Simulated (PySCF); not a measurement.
GePH₃O₄: EPR calculation

System: GePH₃O₄, multiplicity 3.
Method: UKS B3LYP, IGLO-III on O P, def2-TZVP-core on Ge, pcH-1 on H, non-relativistic, mean-field spin-orbit, GIAO (PySCF 2.14.0).

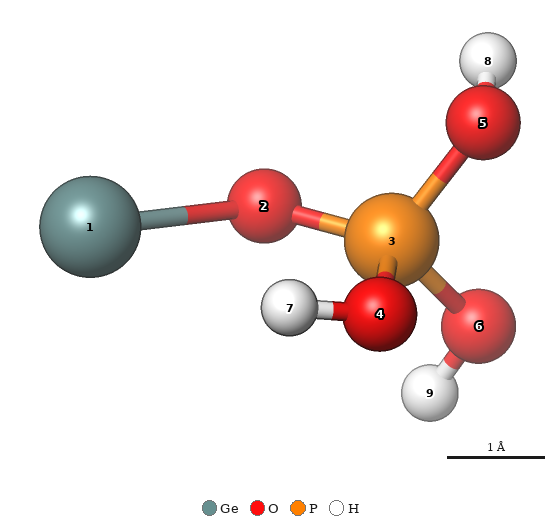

Figure 1. The structure (ball-and-stick view, seen at a tilt; atoms are numbered from 1 in the order of the input). Sticks mark near contacts.

Input
```
{"job": {"kind": "epr"}, "charge": 0, "multiplicity": 3}
Ge    -1.313564    -2.444353    -0.888156
O     -1.182119    -0.562343     0.145826
P      0.112335     0.211170     0.135255
O      1.177820    -0.342882    -0.885426
O      0.886859     0.257165     1.518955
O     -0.100421     1.755621    -0.192228
H      0.883544    -1.238346    -1.201383
H      0.309024     0.443739     2.271133
H     -0.729817     1.897006    -0.912913
```

The first line tells a small driver script what to run in PySCF; the rest is the geometry in Å.

Launch command:
```bash
OMP_NUM_THREADS=1 python <driver script> task.json out
```

The program's output
```
UKS, coarse grid
  cycle   1  E = -2721.01040157  |g| = 1.61e+00
  cycle   2  E = -2720.43046781  |g| = 1.75e+00
  cycle   3  E = -2721.27334004  |g| = 5.19e-01
  cycle   4  E = -2721.34408727  |g| = 2.43e-01
  cycle   5  E = -2721.36150132  |g| = 5.59e-02
  cycle   6  E = -2721.36253047  |g| = 1.73e-02
  cycle   7  E = -2721.36258841  |g| = 2.74e-03
  cycle   8  E = -2721.36258996  |g| = 1.46e-03
  cycle   9  E = -2721.36259060  |g| = 5.00e-04
UKS, final grid
  cycle   1  E = -2721.36260065  |g| = 4.37e-04
  cycle   2  E = -2721.36260054  |g| = 7.21e-04
  cycle   3  E = -2721.36260071  |g| = 4.66e-05
  cycle   4  E = -2721.36260071  |g| = 2.79e-05
E = -2721.36260071 Eh   <S^2> = 2.0030 (exact 2.0000)
g shifts (ppm)      1          2          3
  rmc          -128       -128       -128
  gc             14          8         32
  oz_so      -47260     -33326      -1129
  total      -47375     -33446      -1226
hyperfine (MHz)  atom isotope    a_iso     a_fc   dipolar eigenvalues
    0  73Ge      26.57      18.76    -21.86    -16.19     38.06
    1   17O      -1.29      -0.69     -2.80     -0.22      3.02
    2   31P       2.68       2.87     -2.78     -1.31      4.09
    3   17O     -22.30     -22.30     -6.04      2.89      3.16
    4   17O      -1.35      -1.35     -0.24      0.07      0.18
    5   17O      -0.84      -0.82     -0.20      0.04      0.16
    6    1H       2.72       2.74     -7.31     -6.27     13.59
    7    1H       0.44       0.44     -0.78     -0.70      1.48
    8    1H       0.28       0.27     -0.91     -0.78      1.68
zero-field splitting (cm-1)  D = 81.7125  E = 0.8560  (spin-spin 0.1613, spin-orbit 81.5512)
```

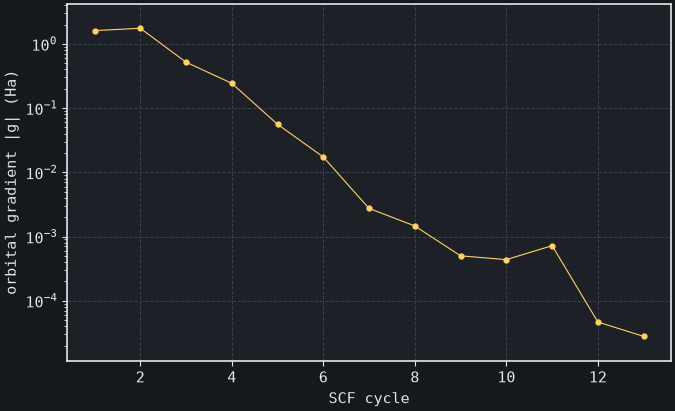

Figure 2. Convergence of the self-consistent field: orbital gradient |g| against the SCF cycle. All cycles printed in the log are drawn one after another.

Key numbers

- outcome: converged
- total energy: −2721.362601 hartree
- ⟨S²⟩: 2.003
- isotropic g: 1.9750
- hardware: 1 CPU thread, shared host
- wall time: 2 min
- peak memory: 1.2 GiB

Hardware: one thread of Intel Xeon 6975P-C. The machine was shared with other jobs.
